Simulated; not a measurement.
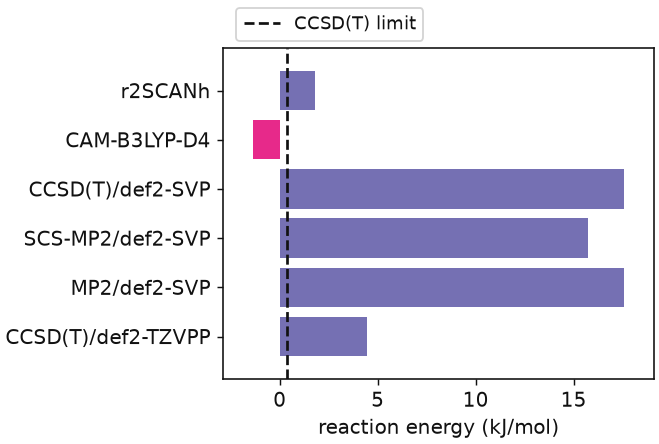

Electronic reaction energy of CH₅BGaN ([GaH2][N]1BC1) + BSiH₅O (OB[SiH3]) → GaBH₄O (O[BH][GaH2]) + CH₆BNSi ([SiH3]N1BC1) (SMILES in brackets) at several levels (functionals in def2-TZVPP unless a basis is named), isolated molecules at PBE0-D4 triple-zeta geometries, minima by their frequencies, no zero-point or thermal terms. The line is frozen-core CCSD(T) at the basis limit (MP2 extrapolated from triple and quadruple zeta, plus CCSD(T) less MP2 in a smaller set). No dispersion term is added to r2SCANh. The distance of CCSD(T)/def2-SVP, SCS-MP2/def2-SVP, MP2/def2-SVP and CCSD(T)/def2-TZVPP to the limit includes basis error. The limit lies 4.1 kJ/mol from CCSD(T)/def2-TZVPP, so the line itself is uncertain by a part of that.

> What range do the values span, the line included?

From −1.4 kJ/mol (CAM-B3LYP-D4) to 17.6 kJ/mol (CCSD(T)/def2-SVP).

> What do zero-point energy and temperature add?

Zero-point change 1.1 kJ/mol; at 298.15 K and 1 bar the CCSD(T) limit plus thermal terms gives an enthalpy of reaction of 1.4 and a free energy of 2.0 kJ/mol (harmonic PBE0-D4 modes, ideal gas).

Note: no scalar relativity up to krypton; outer-core shells are correlated without core-valence functions, which makes the correlated values less sure.
